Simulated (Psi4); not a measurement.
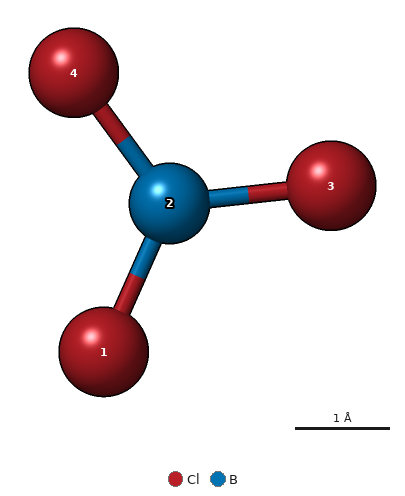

Figure 1. The structure as given in the input (ball-and-stick view, seen on its broad side; atoms are numbered from 1 in the order of the input).

# Geometry relaxation of BCl₃ (part 1 of 3)

BCl₃, SMILES ClB(Cl)Cl, computed with PBE0/def2-SVP, RKS (Psi4 1.11).

The run did not end well. The geometry comes from this level: PBE0-D4/def2-TZVP.

The input (job.in):
```
memory 1600 MB

molecule system {
  0 1
  Cl    -0.257920     0.516440     1.638340
  B      0.000000     0.000000    -0.000010
  Cl     0.942010    -1.423060    -0.324000
  Cl    -0.684100     0.906610    -1.314320
  symmetry c1
}

set {
  basis                def2-SVP
  puream               true
  scf_type             pk
  dft_radial_points    15
  dft_spherical_points 26
  g_convergence        gau_tight
  geom_maxiter         50
}

result, w = opt('pbe0', return_wfn=True)
```

Run as:
```bash
psi4 job.in job.out -n 1
```

The program's output:
```
Psi4 1.11 release

gradient() will perform analytic gradient computation.

   => Loading Basis Set <=

    Name: DEF2-SVP
    Role: ORBITAL
    Keyword: BASIS

         ---------------------------------------------------------
                                   SCF
                              RKS Reference
                        1 Threads,   1525 MiB Core
         ---------------------------------------------------------

  ==> Geometry <==

    Molecular point group: c1
    Full point group: C1

    Geometry (in Angstrom), charge = 0, multiplicity = 1:

       Center              X                  Y                   Z               Mass
    ------------   -----------------  -----------------  -----------------  -----------------
         CL          -0.257916983256     0.516443016744     1.638334916278    34.968852682000
         B            0.000003016744     0.000003016744    -0.000015083722    11.009305360000
         CL           0.942013016744    -1.423056983256    -0.324005083722    34.968852682000
         CL          -0.684096983256     0.906613016744    -1.314325083722    34.968852682000

  Running in c1 symmetry.

  Rotational constants: A =      0.10651  B =      0.10651  C =      0.05325 [cm^-1]
  Rotational constants: A =   3193.14334  B =   3193.02928  C =   1596.54315 [MHz]
  Nuclear repulsion =  230.173161754506793

  Charge       = 0
  Multiplicity = 1
  Electrons    = 56
  Nalpha       = 28
  Nbeta        = 28

  ==> Algorithm <==

  SCF Algorithm Type is PK.
  DIIS enabled.
  MOM disabled.
  Fractional occupation disabled.
  Guess Type is SAD.
  Energy threshold   = 1.00e-08
  Density threshold  = 1.00e-08
  Integral threshold = 1.00e-12

  ==> Primary Basis <==

  Basis Set: DEF2-SVP
    Blend: DEF2-SVP
    Number of shells: 30
    Number of basis functions: 68
    Number of Cartesian functions: 72
    Spherical Harmonics?: true
    Max angular momentum: 2

  ==> DFT Potential <==

   => LibXC <=

    Version 7.1.2

   => Composite Functional: PBE0 <=

    PBE0 Hyb-GGA Exchange-Correlation Functional

    Deriv               =              1
    GGA                 =           TRUE
    Meta                =          FALSE

    Exchange Hybrid     =           TRUE
    MP2 Hybrid          =          FALSE

   => Exchange Functionals <=

    0.7500   Perdew, Burke & Ernzerhof

   => Exact (HF) Exchange <=

    0.2500               HF

   => Correlation Functionals <=

    1.0000   Perdew, Burke & Ernzerhof

   => LibXC Density Thresholds  <==

    XC_HYB_GGA_XC_PBEH:  1.00E-15

   => Molecular Quadrature <=

    Radial Scheme          =       TREUTLER
    Pruning Scheme         =           NONE
    Nuclear Scheme         =       TREUTLER

    Blocking Scheme        =         OCTREE
    BS radius alpha        =              1
    Pruning alpha          =              1
    Radial Points          =             15
    Spherical Points       =             26
    Total Points           =           1496
    Total Blocks           =             24
    Max Points             =            138
    Max Functions          =             66
    Weights Tolerance      =       1.00E-15

  ==> Integral Setup <==

  Using in-core PK algorithm.
   Calculation information:
      Number of atoms:                   4
      Number of AO shells:              30
      Number of primitives:             66
      Number of atomic orbitals:        72
      Number of basis functions:        68

      Integral cutoff                 1.00e-12
      Number of threads:                 1

  Performing in-core PK
  Using 5506062 doubles for integral storage.
  We computed 91936 shell quartets total.
  Whereas there are 108345 unique shell quartets.

  ==> DiskJK: Disk-Based J/K Matrices <==

    J tasked:                  Yes
    K tasked:                  Yes
    wK tasked:                  No
    Memory [MiB]:             1141
    Schwarz Cutoff:          1E-12

  Cached 100.0% of DFT collocation blocks in 0.003 [GiB].

  Minimum eigenvalue in the overlap matrix is 1.7424871439E-02.
  Reciprocal condition number of the overlap matrix is 4.7712217704E-03.
    Using symmetric orthogonalization.

  ==> Pre-Iterations <==

  SCF Guess: Superposition of Atomic Densities via on-the-fly atomic UHF (no occupation information).

   -------------------------
    Irrep   Nso     Nmo
   -------------------------
     A         68      68
   -------------------------
    Total      68      68
   -------------------------

  ==> Iterations <==

                        Total Energy        Delta E     RMS |[F,P]|

   @RKS iter SAD: -1404.41364421704247   -1.40441e+03   0.00000e+00
   @RKS iter   1: -1404.37678379696217    3.68604e-02   3.36403e-03 ADIIS/DIIS
   @RKS iter   2: -1404.38868981241967   -1.19060e-02   2.38570e-03 ADIIS/DIIS
   @RKS iter   3: -1404.40109218067914   -1.24024e-02   7.33854e-04 ADIIS/DIIS
   @RKS iter   4: -1404.40244176389706   -1.34958e-03   5.13787e-05 DIIS
   @RKS iter   5: -1404.40244875880671   -6.99491e-06   7.06216e-06 DIIS
   @RKS iter   6: -1404.40244888388906   -1.25082e-07   3.17942e-06 DIIS
   @RKS iter   7: -1404.40244891113298   -2.72439e-08   4.06500e-07 DIIS
   @RKS iter   8: -1404.40244891162115   -4.88171e-10   2.11240e-08 DIIS
   @RKS iter   9: -1404.40244891162320   -2.04636e-12   1.00520e-08 DIIS
   @RKS iter  10: -1404.40244891162229    9.09495e-13   2.15325e-09 DIIS
  Energy and wave function converged.

  ==> Post-Iterations <==

   Electrons on quadrature grid:
      Ntotal   =   55.9366242651 ; deviation = -6.338e-02

    Orbital Energies [Eh]
    ---------------------

    Doubly Occupied:

       1A   -101.691120     2A   -101.683952     3A   -101.674680
       4A     -9.572453     5A     -9.566800     6A     -9.559180
       7A     -7.307072     8A     -7.301287     9A     -7.301117
      10A     -7.299419    11A     -7.295563    12A     -7.293766
      13A     -7.293111    14A     -7.288356    15A     -7.285693
      16A     -6.930987    17A     -0.917441    18A     -0.866795
      19A     -0.865480    20A     -0.542381    21A     -0.473046
      22A     -0.472341    23A     -0.426237    24A     -0.365006
      25A     -0.363868    26A     -0.359083    27A     -0.356573
      28A     -0.329564

    Virtual:

      29A     -0.049854    30A      0.073981    31A      0.146722
      32A      0.153985    33A      0.159169    34A      0.235269
      35A      0.246174    36A      0.304835    37A      0.587922
      38A      0.593412    39A      0.593924    40A      0.599374
      41A      0.600163    42A      0.661419    43A      0.673109
      44A      0.722051    45A      0.750687    46A      0.754938
      47A      0.755221    48A      0.758640    49A      0.758759
      50A      0.763107    51A      0.766201    52A      0.812119
      53A      0.887617    54A      0.887980    55A      0.892714
      56A      0.913944    57A      1.018459    58A      1.068026
      59A      1.078652    60A      1.080985    61A      1.151188
      62A      1.325276    63A      1.345693    64A      1.388089
      65A      1.399087    66A      1.502270    67A      1.651293
      68A      1.701562

    Final Occupation by Irrep:
              A
    DOCC [    28 ]
    NA   [    28 ]
    NB   [    28 ]

  @RKS Final Energy: -1404.40244891162229

   => Energetics <=

    Nuclear Repulsion Energy =            230.1731617545067934
    One-Electron Energy =               -2396.7533422166898163
    Two-Electron Energy =                 828.6524166121130293
    DFT Exchange-Correlation Energy =     -66.4746850615526768
    Empirical Dispersion Energy =           0.0000000000000000
    VV10 Nonlocal Energy =                  0.0000000000000000
    Total Energy =                      -1404.4024489116225141

Computation Completed

Properties will be evaluated at   0.000000,   0.000000,   0.000000 [a0]

Properties computed using the SCF density matrix

 Multipole Moments:

 ------------------------------------------------------------------------------------
     Multipole            Electronic (a.u.)      Nuclear  (a.u.)        Total (a.u.)
 ------------------------------------------------------------------------------------

 L = 1.  Multiply by 2.5417464519 to convert [e a0] to [Debye]
 Dipole X            :         -0.0056295           -0.0000020           -0.0056315
 Dipole Y            :          0.0090595           -0.0000020            0.0090575
 Dipole Z            :          0.0085873            0.0000100            0.0085973
 Magnitude           :                                                    0.0136991

 ------------------------------------------------------------------------------------

	total time  =          2 seconds =       0.03 minutes

         ------------------------------------------------------------
                                   SCF GRAD
         ------------------------------------------------------------

  ==> Geometry <==

    Molecular point group: c1
    Full point group: C1

    Geometry (in Angstrom), charge = 0, multiplicity = 1:

       Center              X                  Y                   Z               Mass
    ------------   -----------------  -----------------  -----------------  -----------------
         CL          -0.257916983256     0.516443016744     1.638334916278    34.968852682000
         B            0.000003016744     0.000003016744    -0.000015083722    11.009305360000
         CL           0.942013016744    -1.423056983256    -0.324005083722    34.968852682000
         CL          -0.684096983256     0.906613016744    -1.314325083722    34.968852682000

  Nuclear repulsion =  230.173161754506793

  ==> Basis Set <==

  Basis Set: DEF2-SVP
    Blend: DEF2-SVP
    Number of shells: 30
    Number of basis functions: 68
    Number of Cartesian functions: 72
    Spherical Harmonics?: true
    Max angular momentum: 2

  ==> DirectJKGrad: Integral-Direct SCF Gradients <==

    Gradient:                    1
    J tasked:                  Yes
    K tasked:                  Yes
    wK tasked:                  No
    Integrals threads:           1
    Schwarz Cutoff:          1E-12

   => Molecular Quadrature <=

    Radial Scheme          =       TREUTLER
    Pruning Scheme         =           NONE
    Nuclear Scheme         =       TREUTLER

    Blocking Scheme        =         OCTREE
    BS radius alpha        =              1
    Pruning alpha          =              1
    Radial Points          =             15
    Spherical Points       =             26
    Total Points           =           1496
    Total Blocks           =             24
    Max Points             =            138
    Max Functions          =             66
    Weights Tolerance      =       1.00E-15

  -Total Gradient:
     Atom            X                  Y                   Z
    ------   -----------------  -----------------  -----------------
       1       -0.001937403871     0.003247929444     0.004593109158
       2       -0.002394604896     0.003926526869     0.004580569428
       3       -0.005298615558     0.009080773882     0.014974140703
       4       -0.005269464818     0.008809865952     0.012194480252

	total time  =          1 seconds =       0.02 minutes

    			-----------------------------------------

    			 OPTKING 3.0: for geometry optimizations

    			        with contributions from

    			-----------------------------------------

	                            ===> Fragment 1 <==

	 Z (Atomic Numbers)          Masses                          Geom
	      17.000000            34.968853         -0.48739246  0.97593586  3.09600429
	       5.000000            11.009305          0.00000570  0.00000570 -0.00002850
	      17.000000            34.968853          1.78014661 -2.68918796 -0.61228087
	      17.000000            34.968853         -1.29275594  1.71325030 -2.48371445

	 - Coordinate -           - BOHR/RAD -       - ANG/DEG -
	 R(1,2)           =         3.282593           1.737073
	 R(2,3)           =         3.282608           1.737081
	 R(2,4)           =         3.282550           1.737051
	 B(1,2,3)         =         2.094387         119.999526
	 B(1,2,4)         =         2.094378         119.999009
	 B(3,2,4)         =         2.094421         120.001465
	 O(1,2,3,4)       =        -0.000009          -0.000533
	 O(3,2,1,4)       =         0.000009           0.000533
	 O(4,2,1,3)       =        -0.000009          -0.000533

	        --- Internal Coordinate Step in ANG or DEG, aJ/ANG or AJ/DEG ---
	-------------------------------------------------------------------------------
	           Coordinate      Previous         Force          Change          New
	           ----------      --------        ------          ------        ------
	               R(1,2)       1.73707        0.04449        0.00897       1.74604
	               R(2,3)       1.73708        0.03508        0.00707       1.74415
	               R(2,4)       1.73705        0.00343        0.00069       1.73774
	             B(1,2,3)     119.99953        0.00058        1.75343     121.75296
	             B(1,2,4)     119.99901        0.00020        0.61452     120.61353
	             B(3,2,4)     120.00147       -0.00079       -2.36795     117.63351
	           O(1,2,3,4)      -0.00053        0.00000        0.00836       0.00782
	           O(3,2,1,4)       0.00053       -0.00000       -0.00859      -0.00805
	           O(4,2,1,3)      -0.00053        0.00000        0.00868       0.00815
	-------------------------------------------------------------------------------

	                                 ==> Convergence Check <==

	Measures of convergence in internal coordinates in au.

	Criteria marked as inactive (o), active & met (*), and active & unmet ( ).

	----------------------------------------------------------------------------------------------~
	   Step    Total Energy     Delta E     Max Force     RMS Force      Max Disp      RMS Disp   ~
	----------------------------------------------------------------------------------------------~
	  Convergence Criteria              o    1.50e-05 *    1.00e-05 *    6.00e-05 *    4.00e-05 *~
	----------------------------------------------------------------------------------------------~
	     1   -1404.40244891   -1.40e+03 o    1.04e-02      4.96e-03      4.13e-02      1.89e-02    ~
	----------------------------------------------------------------------------------------------

Next Geometry in Ang
	Fragment 1 (Ang)

	   Cl  -0.2659752500   0.5299842372   1.6573477489
	    B  -0.0005300016   0.0018565285   0.0143974880
	   Cl   0.9391970633  -1.4211205166  -0.3518267723
	   Cl  -0.6726897448   0.8892818180  -1.3199287994

    Structure for next step:
    Molecular point group: c1
    Full point group: C1

    Geometry (in Angstrom), charge = 0, multiplicity = 1:

    CL          -0.266085423647     0.530367353852     1.660326794927
    B           -0.000640175229     0.002239645187     0.017376534014
    CL           0.939086889630    -1.420737399955    -0.348847726296
    CL          -0.672799918491     0.889664934672    -1.316949753380

gradient() will perform analytic gradient computation.

  ==> Geometry <==

    Molecular point group: c1
    Full point group: C1

    Geometry (in Angstrom), charge = 0, multiplicity = 1:

       Center              X                  Y                   Z               Mass
    ------------   -----------------  -----------------  -----------------  -----------------
         CL          -0.266085423647     0.530367353852     1.660326794927    34.968852682000
         B           -0.000640175229     0.002239645187     0.017376534014    11.009305360000
         CL           0.939086889630    -1.420737399955    -0.348847726296    34.968852682000
         CL          -0.672799918491     0.889664934672    -1.316949753380    34.968852682000

  Running in c1 symmetry.
```

Time and hardware: the Psi4 run behind this (4 atoms in its input) was stopped at its time limit after 1.8 min of wall time on one thread of Intel Xeon at 2.7 GHz. The host was shared, so the time is rough.
